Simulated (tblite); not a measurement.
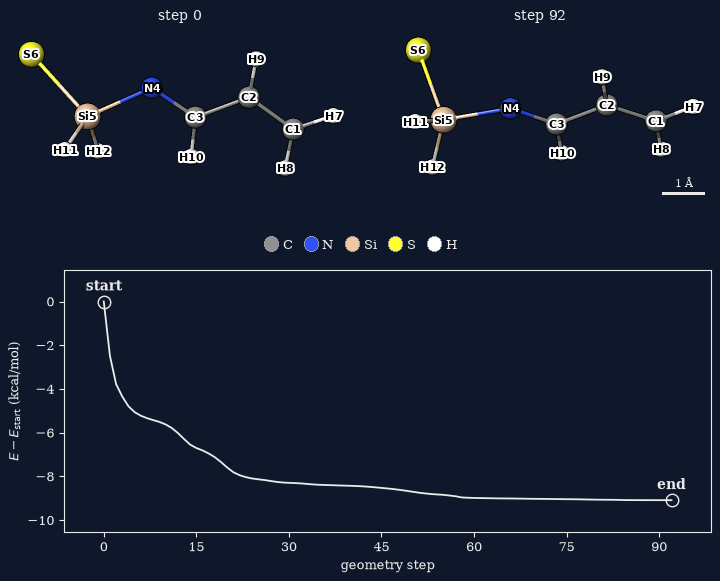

First and last geometry of a relaxation of C3H6NSSi (multiplicity 2), with the history of the run. Style: ball-and-stick. Shown at a tilt.

The calculation used tblite, GFN2-xTB geometry optimisation, gas phase. 

Read the history and describe the run.

Answer. It converged. After 92 geometry steps the energy has fallen by 9.08 kcal/mol. The atom that moves furthest after the best rigid fit is H12 (0.85 Å). By element the largest moves are H 0.85 Å, S 0.79 Å, N 0.50 Å, C 0.22 Å, Si 0.18 Å. Some distances before and after: N4–Si5 1.797 → 1.717 Å, C3–N4 1.307 → 1.258 Å, C1–C2 1.358 → 1.330 Å, Si5–H11 1.478 → 1.453 Å. Bond angles that change, for instance: C3–N4–Si5 116.2° → 135.5°, N4–Si5–H12 107.7° → 117.1°, C3–C2–H9 124.3° → 115.6°. Among other motions, groups turn about N4–Si5 by about 50°. Cost: 0.48 s on 1 thread of Intel(R) Xeon(R) 6975P-C, with other jobs on the host.
